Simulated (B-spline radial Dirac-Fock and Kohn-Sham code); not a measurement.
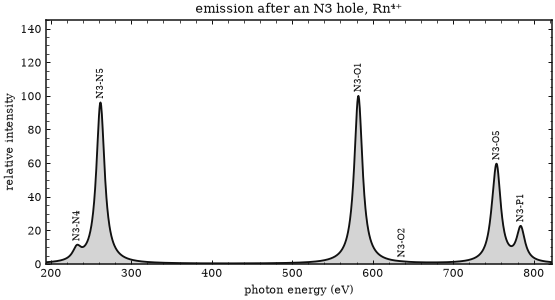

X-ray emission lines that fill an N3 (4p3/2) hole, broadened by a Lorentzian of 12 eV full width. Multiplet splitting by the open shell is left out. It refers to Rn⁴⁺ ([Xe] 4f14 5d10 6s2 6p2). Level of theory: independent-particle rates on relativistic LDA orbitals of the hole state (multipoles to L = 3), energies from Dirac–Fock ΔSCF; calculated with a B-spline radial code. Widths ruled by Coster–Kronig decay come out up to twice the measured ones in this model.

Summarise the result.

The strongest line is N3-O1 at 582.2 eV with 35.0 % of the photons, then N3-N5 at 261.7 eV (34 %), N3-O5 at 754.2 eV (19 %), N3-P1 at 784.0 eV (7.1 %), N3-O4 at 749.7 eV (3.1 %). The hole has a width of 8.23 eV and a fluorescence yield of 4.16 × 10⁻⁴.
